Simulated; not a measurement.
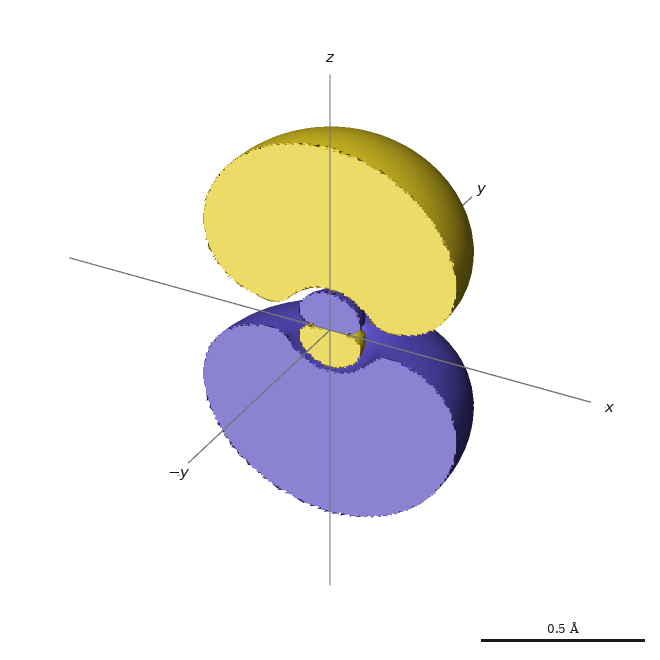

Fig. 1: One occupied orbital is shown. The surface of constant |ψ| that holds about 85 % of the electron is drawn, yellow where ψ is positive and blue where it is negative, with the half in front of the xz plane cut away and the cut face painted. The radial function comes from the spherical calculation and is multiplied by a real spherical harmonic; the overall sign is chosen so that the largest lobe of P(r) is positive. It is 3p(z). It has the nodal plane xy and 1 radial node, at r = 0.262 bohr. The outermost maximum of P² lies at 0.624 bohr, ⟨r⟩ = 0.756 bohr, 90 % of the charge lies within 1.17 bohr, and the eigenvalue is −79.5 eV, with 6 electrons in the shell.

# Run report: Cu⁺, atomic calculation

The copper ion Cu⁺ in the configuration [Ar] 3d10. Computed at this level: non-relativistic Kohn-Sham, PBEsol, spin-polarised, spherical densities, point nucleus (the in-house radial solver).

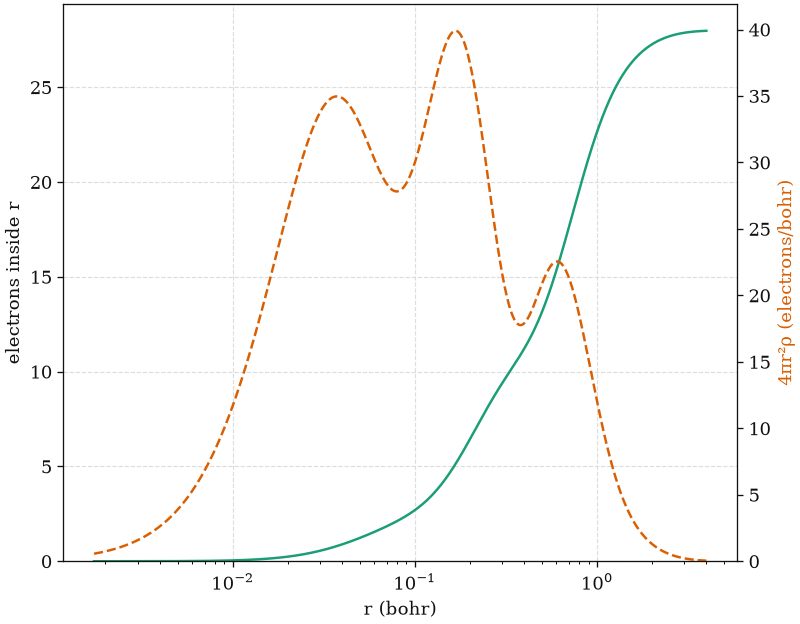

Fig. 2: The number of electrons inside radius r (solid) and the radial density 4πr²ρ (dashed). The count levels off at 28 electrons. Half of them lie within 0.539 bohr, 90 % within 1.30 bohr and 99 % within 2.57 bohr. The radial density has minima at 0.0793 and 0.380 bohr, where the count stands at 2.1 and 10.9; these part the shells that the density resolves.

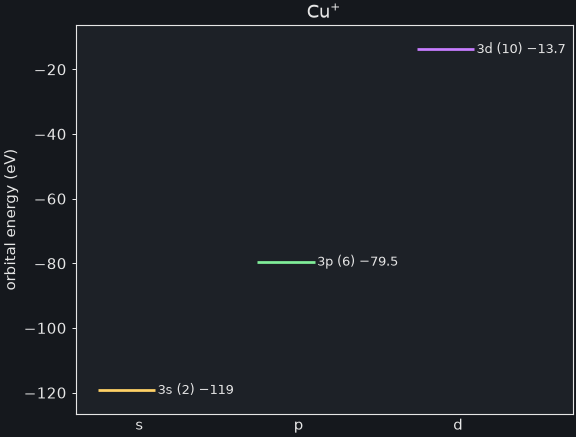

Fig. 3: The outer levels are drawn (occupations in brackets). The highest occupied level is 3d at −13.7 eV. From the top down the occupied levels run 3d (−13.7 eV), 3p (−79.5 eV), 3s (−119.2 eV).

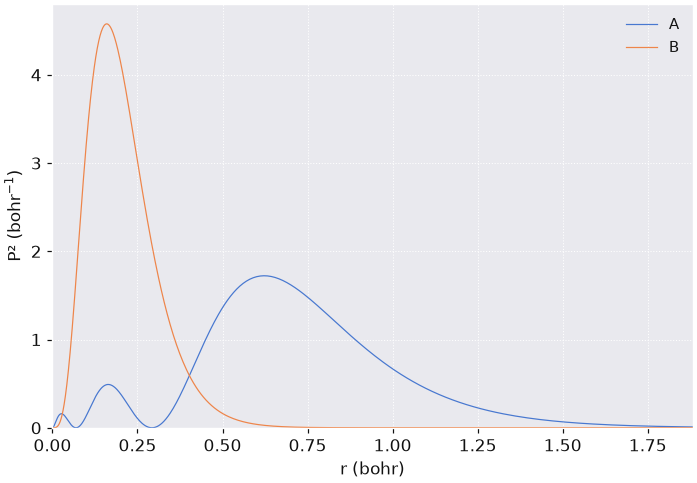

Fig. 4: The radial probability densities P² of 2p and 3s. A is 3s; B is 2p. 2p: outer maximum at 0.160 bohr, ⟨r⟩ = 0.208 bohr, 0 nodes, eigenvalue −919.3 eV; 3s: outer maximum at 0.622 bohr, ⟨r⟩ = 0.724 bohr, 2 nodes, eigenvalue −119.2 eV.

Input and output of the run follow.

**Input file**
```
Z 29
configuration [Ar] 3d5 3d5
relativity non-relativistic
functional pbe_sol,pbe_sol
spin polarised
nucleus point
```

Energies in input and log are in hartree, lengths in bohr.

**Log**
```
1s      1   1.0000        -321.44541161
2s      1   1.0000         -38.48086951
2p      1   3.0000         -33.78499834
3s      1   1.0000          -4.37901158
3p      1   3.0000          -2.92133409
3d      1   5.0000          -0.50470115
1s      2   1.0000        -321.44541161
2s      2   1.0000         -38.48086951
2p      2   3.0000         -33.78499834
3s      2   1.0000          -4.37901158
3p      2   3.0000          -2.92133409
3d      2   5.0000          -0.50470115
Etot -1638.67279223287
Ekin 1637.3548478732923
Encl -3915.722289241675
Eh 705.1142309031018
Exc -65.41958176758921
err 4.25292101206035e-09
it 17
```

**Summary**

- outcome: converged
- total energy: −1638.6728 hartree
- kinetic energy: 1637.3548 hartree
- electron–nucleus energy: −3915.7223 hartree
- Hartree energy: 705.114231 hartree
- exchange–correlation energy: −65.419582 hartree
- radius at density 0.001 e/bohr³: 3.30 bohr
- SCF iterations: 17
- hardware: 1 CPU thread, shared host

Time and hardware: the run behind this took 0.19 s on one thread (processor not recorded).
